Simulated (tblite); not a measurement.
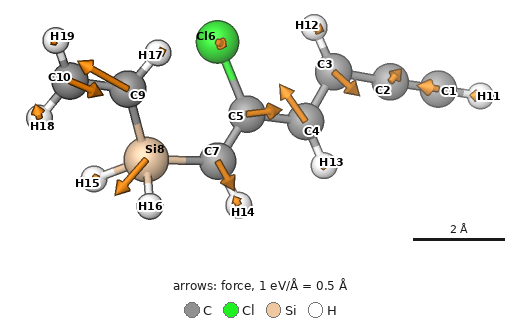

Starting geometry of C$_{8}$H$_{9}$ClSi with the computed forces as orange arrows. The picture is a ball-and-stick view, seen from a free direction.

The calculation used GFN2-xTB geometry optimisation, gas phase (tblite). 

Question: What follows when this structure is relaxed?

Answer: It isn't relaxed: the largest force vector, on C9, is 2.83 eV/Å. The final displacements have little in common with the starting forces (cosine between the two patterns 0.11). The energy falls by 56.4 kJ/mol in 130 geometry steps. The atom that moves furthest after the best rigid fit is H17 (1.33 Å). By element the largest moves are H 1.33 Å, Cl 0.95 Å, C 0.48 Å, Si 0.23 Å. Some distances before and after: C7–Si8 1.806 → 1.884 Å, Si8–C9 1.822 → 1.885 Å, C4–C5 1.482 → 1.440 Å, Cl6–Si8 3.244 → 3.204 Å. Among the angles between lasting bonds that change: Si8–C9–H17 126.6° → 117.0°, C2–C3–H12 123.7° → 116.1°, H18–C10–H19 123.1° → 115.6°. Among other motions, groups turn about C7–Si8 by about 40°, Si8–C9 by about 30°.

Cost: the GFN2-xTB geometry optimisation behind this (19 atoms in its input) took 2.4 s (wall time) on one thread of Arm Neoverse N1, with a peak memory of 0.18 GiB. The host was shared with other jobs.
